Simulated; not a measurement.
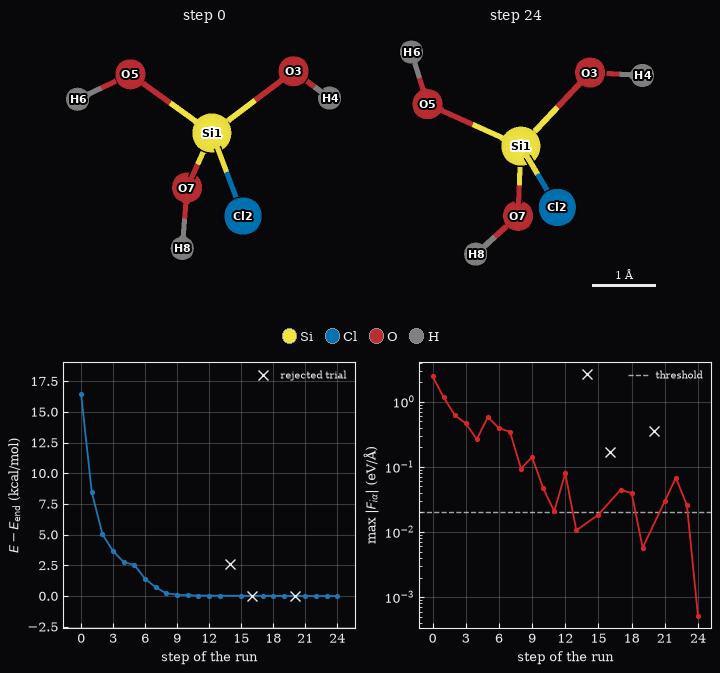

First and last geometry of a relaxation of SiH$_{3}$O$_{3}$Cl, with the history of the run. A ball-and-stick model, seen at a tilt.

The run prepares the start of a later molecular dynamics calculation, from a guessed geometry.

Theory: RKS BHLYP-D4/6-31G. (no spin polarisation; force threshold 0.02 eV/Å; at most 40 steps)

**Did the run converge, and what did it change?**

It converged. H6 moves most after the best rigid fit: 0.95 Å. By element the largest moves are H 0.95 Å, O 0.61 Å, Cl 0.23 Å, Si 0.22 Å. Some distances before and after: O3–H4 1.010 → 0.954 Å, Si1–Cl2 2.130 → 2.150 Å, Si1–O3 1.680 → 1.661 Å. Bond angles that change, for instance: Si1–O3–H4 109.5° → 130.9°, Si1–O5–H6 109.5° → 130.8°. Among other motions, groups turn about Si1–O5 by about 180°, Si1–O7 by about 75°. The energy falls by 16.4 kcal/mol in 21 accepted moves (24 points after the start). Largest force component: 2.5 eV/Å at the start, 0.00051 eV/Å at the end. The line search rejected the trial steps at points 14, 16, 20 of the run, counted from 0. The forces were under the threshold at step 13 (counted from 0), but the run went on from there. Cost: 73 s on 1 thread of Arm Neoverse V2, on a shared host, peak memory 0.13 GiB.

Limits of the set-up: the basis has no polarisation functions, which atoms past neon need.
